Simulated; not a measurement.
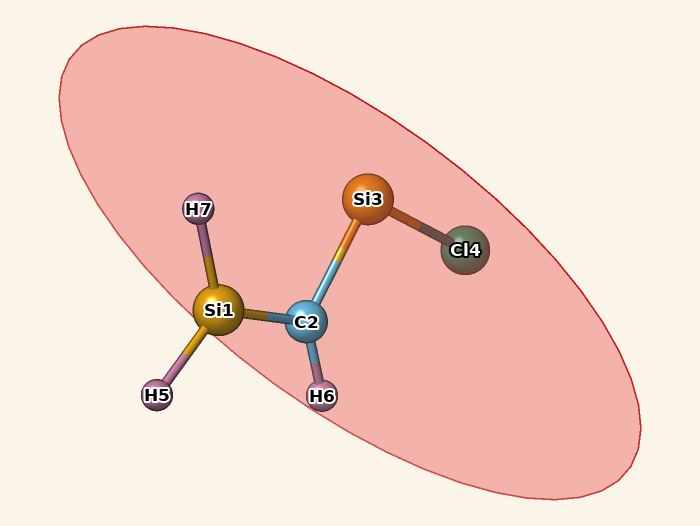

A disc through the centre of mass is drawn in. Distant atoms are faded towards the background colour. The computed structure is the end point of a PBE0-D4/def2-TZVP optimisation. No frequency run is at hand to confirm it as a minimum.

Is the plane of the disc a mirror plane of the structure?

Answer. No. The point group is Cs, with 1 mirror plane, and this plane isn't one of its mirror planes.

Run time: the PBE0-D4/def2-TZVP run behind this (7 atoms in its input) needed 26 s of wall time on 2 threads of Intel Xeon 6975P-C. The host was shared with other jobs. The program was a development build.
